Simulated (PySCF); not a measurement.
**One shape, several levels: C2H5S− (SMILES [CH2-]SC)**

Wanted: a comparison of 6 runs (HF/3-21G, HF/6-311G**, B3LYP/6-31G*, B3LYP/def2-TZVP, MP2/3-21G) of C2H5S−. The job is set up through a Python script.

Program for the calculation: PySCF 2.14.0.

## 1. The molecule

The species is C2H5S− (8 atoms), meant as a singlet with charge -1. SMILES: `[CH2-]SC`. The shape is that of a GFN2-xTB optimisation. This is one conformer, not always the lowest.

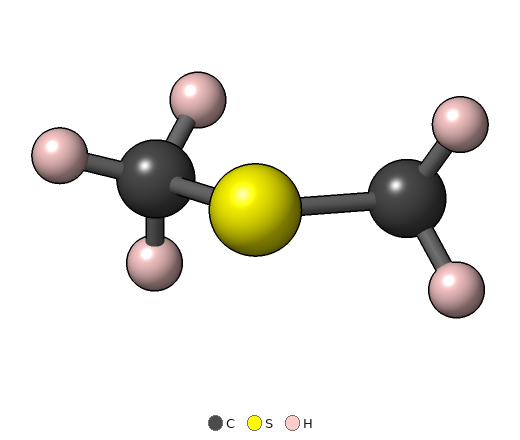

The structure, seen from a chosen angle (carbon dark grey, sulfur yellow, hydrogen pink).

## 2. Energy and forces at HF/3-21G (run 1)

The input, run.py:

```python
# [CH2-]SC
from pyscf import gto

molecule = gto.Mole()
molecule.atom = [
    ('C', (-1.029810, 0.931800, -0.552180)),
    ('S', (0.501360, 0.158820, -0.938950)),
    ('C', (0.760040, -0.802330, 0.642290)),
    ('H', (-1.766110, 0.627530, -1.322430)),
    ('H', (-0.884470, 2.025640, -0.652430)),
    ('H', (0.513400, -0.150050, 1.476240)),
    ('H', (1.801020, -1.118470, 0.693790)),
    ('H', (0.104570, -1.672940, 0.653660)),
]
molecule.max_memory = 1860
molecule.charge = -1
molecule.verbose = 4
molecule.basis = '3-21g'
molecule.spin = 0
molecule.build()

hf = molecule.RHF()
hf.conv_tol = 1e-10
hf.kernel()
if not hf.converged:
    hf = hf.newton().run(hf.mo_coeff, hf.mo_occ)

e_final = hf.e_tot
print('Final energy', e_final)
grad = hf.nuc_grad_method().kernel()
hf.analyze()
```

Run with:

```
$ OMP_NUM_THREADS=1 python run.py
```

The program printed:

```text
PySCF version 2.14.0

[... 79 lines left out ...]
Nuclear Repulsion Energy =             101.903581439791566
[... 6 lines left out ...]
MO #1   energy= -91.0656317932602  occ= 2
[... 4 lines left out ...]
MO #6   energy= -6.33808047990912  occ= 2
[... 4 lines left out ...]
MO #11  energy= -0.38826656368126  occ= 2
[... 4 lines left out ...]
MO #16  energy= -0.107545633597546 occ= 2
[... 4 lines left out ...]
MO #21  energy= 0.511797941203072  occ= 0
[... 4 lines left out ...]
MO #26  energy= 0.965514490489775  occ= 0
[... 4 lines left out ...]
MO #31  energy= 1.2145786463146    occ= 0
[... 4 lines left out ...]
MO #36  energy= 1.52901831938232   occ= 0
[... 4 lines left out ...]
MO #41  energy= 2.20603917442894   occ= 0
[... 17 lines left out ...]
pop of  1 S 2pz           1.99985
pop of  1 S 3px           1.46476
pop of  1 S 3py           1.58844
pop of  1 S 3pz           1.31598
pop of  1 S 4px           0.00695
pop of  1 S 4py           0.00784
pop of  1 S 4pz           0.00404
pop of  2 C 1s            1.99970
pop of  2 C 2s            1.07135
pop of  2 C 3s            0.00196
pop of  2 C 2px           1.08072
pop of  2 C 2py           1.10436
pop of  2 C 2pz           1.08261
pop of  2 C 3px           0.00321
pop of  2 C 3py           0.00168
pop of  2 C 3pz           0.00275
pop of  3 H 1s            0.99548
pop of  3 H 2s            0.00501
pop of  4 H 1s            0.99459
pop of  4 H 2s            0.00503
pop of  5 H 1s            0.89945
pop of  5 H 2s            0.01173
pop of  6 H 1s            0.93807
pop of  6 H 2s            0.00821
pop of  7 H 1s            0.92026
pop of  7 H 2s            0.00915
 ** Mulliken atomic charges  **
charge of    0C =     -0.76234
charge of    1S =     -0.10235
charge of    2C =     -0.34833
charge of    3H =     -0.00049
charge of    4H =      0.00039
charge of    5H =      0.08882
charge of    6H =      0.05372
charge of    7H =      0.07059

WARN: System has nonzero charge -1; the dipole moment is origin-dependent.
Location of origin: [0. 0. 0.]

Dipole moment(X, Y, Z, Debye):  1.76929, -2.39118,  2.44623
```

Wall time 0.76 s (1 thread of Intel Xeon 6975P-C (Granite Rapids), shared host); peak memory 0.12 GiB.

## 3. Energy and forces at HF/6-311G(d,p) (run 2)

The input, calc.py:

```python
# [CH2-]SC
import pyscf.grad
from pyscf import gto

mol = gto.M(
    atom='''
C   -1.029810   0.931800  -0.552180
S    0.501360   0.158820  -0.938950
C    0.760040  -0.802330   0.642290
H   -1.766110   0.627530  -1.322430
H   -0.884470   2.025640  -0.652430
H    0.513400  -0.150050   1.476240
H    1.801020  -1.118470   0.693790
H    0.104570  -1.672940   0.653660
''',
    max_memory=1860,
    basis='6-311g**',
    charge=-1,
    verbose=4,
    spin=0,
)

mf = mol.RHF()
mf.conv_tol = 1e-10
mf.kernel()
if not mf.converged:
    mf = mf.newton().run(mf.mo_coeff, mf.mo_occ)

energy = mf.e_tot
print('E = %.10f Eh' % energy)
grad = mf.Gradients().kernel()
dip = mf.dip_moment()
pop, q = mf.mulliken_pop()
```

Run with:

```
$ OMP_NUM_THREADS=1 python calc.py
```

The program printed:

```text
PySCF version 2.14.0

[... 66 lines left out ...]
converged SCF energy = -476.111275328273
[... 13 lines left out ...]
WARN: System has nonzero charge -1; the dipole moment is origin-dependent.
[... 2 lines left out ...]
Dipole moment(X, Y, Z, Debye):  1.61048, -2.43212,  2.70376
[... 62 lines left out ...]
pop of  2 C 3dx2-y2       0.01030
pop of  3 H 1s            0.26473
pop of  3 H 2s            0.51367
pop of  3 H 3s            0.18901
pop of  3 H 2px           0.00951
pop of  3 H 2py           0.00527
pop of  3 H 2pz           0.01075
pop of  4 H 1s            0.26457
pop of  4 H 2s            0.51341
pop of  4 H 3s            0.18845
pop of  4 H 2px           0.00373
pop of  4 H 2py           0.01392
pop of  4 H 2pz           0.00802
pop of  5 H 1s            0.26722
pop of  5 H 2s            0.49963
pop of  5 H 3s            0.13435
pop of  5 H 2px           0.00516
pop of  5 H 2py           0.00901
pop of  5 H 2pz           0.01101
pop of  6 H 1s            0.26946
pop of  6 H 2s            0.53246
pop of  6 H 3s            0.13939
pop of  6 H 2px           0.01492
pop of  6 H 2py           0.00534
pop of  6 H 2pz           0.00430
pop of  7 H 1s            0.26875
pop of  7 H 2s            0.51876
pop of  7 H 3s            0.12621
pop of  7 H 2px           0.00892
pop of  7 H 2py           0.01185
pop of  7 H 2pz           0.00408
 ** Mulliken atomic charges  **
charge of    0C =     -0.72657
charge of    1S =     -0.14502
charge of    2C =     -0.31257
charge of    3H =      0.00706
charge of    4H =      0.00791
charge of    5H =      0.07362
charge of    6H =      0.03413
charge of    7H =      0.06144
```

Run time: 4.2 s. Hardware: 1 thread of Intel Xeon 6975P-C (Granite Rapids), shared host; peak memory 0.19 GiB.

Run 3 isn't shown in full; the table further down has it.

## 4. Energy and gradient at B3LYP/6-31G(d) (Cartesian functions) (run 4)

The input, input.py:

```python
import pyscf.grad
from pyscf import gto, dft

molecule = gto.Mole()
molecule.atom = '''
C     -1.946059     1.760847    -1.043469
S      0.947433     0.300126    -1.774358
C      1.436267    -1.516184     1.213752
H     -3.337464     1.185860    -2.499031
H     -1.671406     3.827905    -1.232914
H      0.970185    -0.283553     2.789689
H      3.403435    -2.113602     1.311073
H      0.197609    -3.161398     1.235238
'''
molecule.cart = True
molecule.basis = '6-31g*'
molecule.verbose = 4
molecule.max_memory = 1860
molecule.charge = -1
molecule.unit = 'bohr'
molecule.build()

calc0 = dft.RKS(molecule)
calc0.xc = 'b3lyp'
calc0.grids.level = 5
calc0.conv_tol = 1e-10
calc0.kernel()
if not calc0.converged:
    calc0 = calc0.newton().run(calc0.mo_coeff, calc0.mo_occ)

energy = calc0.e_tot
print('E = %.10f Eh' % energy)
grad = calc0.Gradients().kernel()
calc0.analyze()
```

Run with:

```
$ OMP_NUM_THREADS=1 python input.py
```

The program printed:

```text
PySCF version 2.14.0

[... 96 lines left out ...]
Two-electron Coulomb Energy =          325.080214626733152
[... 7 lines left out ...]
MO #5   energy= -5.66189616749203  occ= 2
[... 5 lines left out ...]
MO #11  energy= -0.225322695064908 occ= 2
[... 5 lines left out ...]
MO #17  energy= 0.074686454008229  occ= 2
[... 5 lines left out ...]
MO #23  energy= 0.382972421331101  occ= 0
[... 5 lines left out ...]
MO #29  energy= 0.72740592721991   occ= 0
[... 5 lines left out ...]
MO #35  energy= 1.03219331931039   occ= 0
[... 5 lines left out ...]
MO #41  energy= 1.15925896579238   occ= 0
[... 5 lines left out ...]
MO #47  energy= 1.90625728867819   occ= 0
[... 5 lines left out ...]
MO #53  energy= 2.44554642426422   occ= 0
[... 5 lines left out ...]
MO #59  energy= 4.43323125504728   occ= 0
[... 35 lines left out ...]
pop of  1  S 3dzz         0.00275
pop of  2  C 1s           1.99987
pop of  2  C 2s           1.09531
pop of  2  C 3s           0.00289
pop of  2  C 2px          1.08148
pop of  2  C 2py          1.10088
pop of  2  C 2pz          1.08059
pop of  2  C 3px          0.00673
pop of  2  C 3py          0.00342
pop of  2  C 3pz          0.00266
pop of  2  C 3dxx         0.00104
pop of  2  C 3dxy         0.00164
pop of  2  C 3dxz         0.00032
pop of  2  C 3dyy         0.00076
pop of  2  C 3dyz         0.00153
pop of  2  C 3dzz         0.00166
pop of  3  H 1s           0.97561
pop of  3  H 2s           0.00439
pop of  4  H 1s           0.97429
pop of  4  H 2s           0.00443
pop of  5  H 1s           0.90324
pop of  5  H 2s           0.01166
pop of  6  H 1s           0.93524
pop of  6  H 2s           0.00863
pop of  7  H 1s           0.92085
pop of  7  H 2s           0.00860
 ** Mulliken atomic charges  **
charge of    0C =     -0.76129
charge of    1S =     -0.11102
charge of    2C =     -0.38076
charge of    3H =      0.02000
charge of    4H =      0.02129
charge of    5H =      0.08510
charge of    6H =      0.05613
charge of    7H =      0.07055

WARN: System has nonzero charge -1; the dipole moment is origin-dependent.
Location of origin: [0. 0. 0.]

Dipole moment(X, Y, Z, Debye):  1.17495, -2.11542,  2.61797
```

Run time: 9.6 s. Hardware: 1 thread of Intel Xeon 6975P-C (Granite Rapids), shared host; peak memory 0.59 GiB.

Run 5 isn't shown in full; the table further down has it.

## 5. Energy and gradient at MP2/3-21G (run 6)

The input, input.py:

```python
import pyscf.grad
from pyscf import gto, mp

mol = gto.Mole()
mol.atom = '''
C   -1.029810   0.931800  -0.552180
S    0.501360   0.158820  -0.938950
C    0.760040  -0.802330   0.642290
H   -1.766110   0.627530  -1.322430
H   -0.884470   2.025640  -0.652430
H    0.513400  -0.150050   1.476240
H    1.801020  -1.118470   0.693790
H    0.104570  -1.672940   0.653660
'''
mol.verbose = 4
mol.basis = '3-21g'
mol.max_memory = 1860
mol.charge = -1
mol.build()

calc0 = mol.RHF()
calc0.conv_tol = 1e-10
calc0.kernel()
if not calc0.converged:
    calc0 = calc0.newton().run(calc0.mo_coeff, calc0.mo_occ)

pt = mp.MP2(calc0, frozen=7).run()
energy = pt.e_tot
print('E = %.10f Eh' % energy)
grad = pt.Gradients().kernel()
calc0.analyze()
```

Run with:

```
$ OMP_NUM_THREADS=1 python input.py
```

The program printed:

```text
PySCF version 2.14.0

[... 84 lines left out ...]
Nuclear Repulsion Energy =             101.903581439791566
[... 6 lines left out ...]
MO #1   energy= -91.0656317932602  occ= 2
[... 4 lines left out ...]
MO #6   energy= -6.33808047990912  occ= 2
[... 4 lines left out ...]
MO #11  energy= -0.38826656368126  occ= 2
[... 4 lines left out ...]
MO #16  energy= -0.107545633597546 occ= 2
[... 4 lines left out ...]
MO #21  energy= 0.511797941203072  occ= 0
[... 4 lines left out ...]
MO #26  energy= 0.965514490489775  occ= 0
[... 4 lines left out ...]
MO #31  energy= 1.2145786463146    occ= 0
[... 4 lines left out ...]
MO #36  energy= 1.52901831938232   occ= 0
[... 4 lines left out ...]
MO #41  energy= 2.20603917442894   occ= 0
[... 17 lines left out ...]
pop of  1 S 2pz           1.99985
pop of  1 S 3px           1.46476
pop of  1 S 3py           1.58844
pop of  1 S 3pz           1.31598
pop of  1 S 4px           0.00695
pop of  1 S 4py           0.00784
pop of  1 S 4pz           0.00404
pop of  2 C 1s            1.99970
pop of  2 C 2s            1.07135
pop of  2 C 3s            0.00196
pop of  2 C 2px           1.08072
pop of  2 C 2py           1.10436
pop of  2 C 2pz           1.08261
pop of  2 C 3px           0.00321
pop of  2 C 3py           0.00168
pop of  2 C 3pz           0.00275
pop of  3 H 1s            0.99548
pop of  3 H 2s            0.00501
pop of  4 H 1s            0.99459
pop of  4 H 2s            0.00503
pop of  5 H 1s            0.89945
pop of  5 H 2s            0.01173
pop of  6 H 1s            0.93807
pop of  6 H 2s            0.00821
pop of  7 H 1s            0.92026
pop of  7 H 2s            0.00915
 ** Mulliken atomic charges  **
charge of    0C =     -0.76234
charge of    1S =     -0.10235
charge of    2C =     -0.34833
charge of    3H =     -0.00049
charge of    4H =      0.00039
charge of    5H =      0.08882
charge of    6H =      0.05372
charge of    7H =      0.07059

WARN: System has nonzero charge -1; the dipole moment is origin-dependent.
Location of origin: [0. 0. 0.]

Dipole moment(X, Y, Z, Debye):  1.76929, -2.39118,  2.44623
```

Run time: 1 s. Hardware: 1 thread of Intel Xeon 6975P-C (Granite Rapids), shared host; peak memory 0.15 GiB.

## 6. All runs side by side

```csv
run,level,integration grid,Cartesian functions,energy (Eh),HOMO energy (eV),LUMO energy (eV),HOMO–LUMO gap (eV),wall time
1,HF/3-21G,–,no,-473.656713,-0.78,11.64,12.43,0.76 s
2,HF/6-311G**,–,no,-476.111275,-1.42,8.74,10.16,4.2 s
3,B3LYP/6-31G* (spherical functions),5,no,-477.335542,2.04,7.31,5.28,9.6 s
4,B3LYP/6-31G* (Cartesian functions),5,yes,-477.339971,2.03,7.31,5.27,9.6 s
5,B3LYP/def2-TZVP,5,no,-477.427979,1.13,5.61,4.48,28 s
6,MP2/3-21G,–,no,-473.896044,-0.78,11.64,12.43,1 s
```

## 7. What came out

| quantity | value |
| --- | --- |
| run 6: total energy | -473.89604 Eh |
| run 6: HOMO energy (Hartree–Fock orbitals) | -0.78 eV |
| run 6: LUMO energy (Hartree–Fock orbitals) | 11.64 eV |
| run 6: HOMO–LUMO gap (to an unbound level, set by the basis) | 12.43 eV |
| run 6: correlation energy (7 core orbitals frozen) | -239.3 mEh |
| run 6: largest force on an atom | 2.897 eV/Å |

In words: Over runs 1, 2, 3, 4, 5 the HOMO–LUMO gap runs from 4.48 eV (B3LYP/def2-TZVP) to 12.43 eV (HF/3-21G). The two ends differ in method and basis. The empty levels of an anion lie above zero and hang on the basis. In runs 3, 4, 5 the HOMO lies above zero, so the outermost electron may be held by the basis alone. All runs together took 53 s, the longest 28 s.
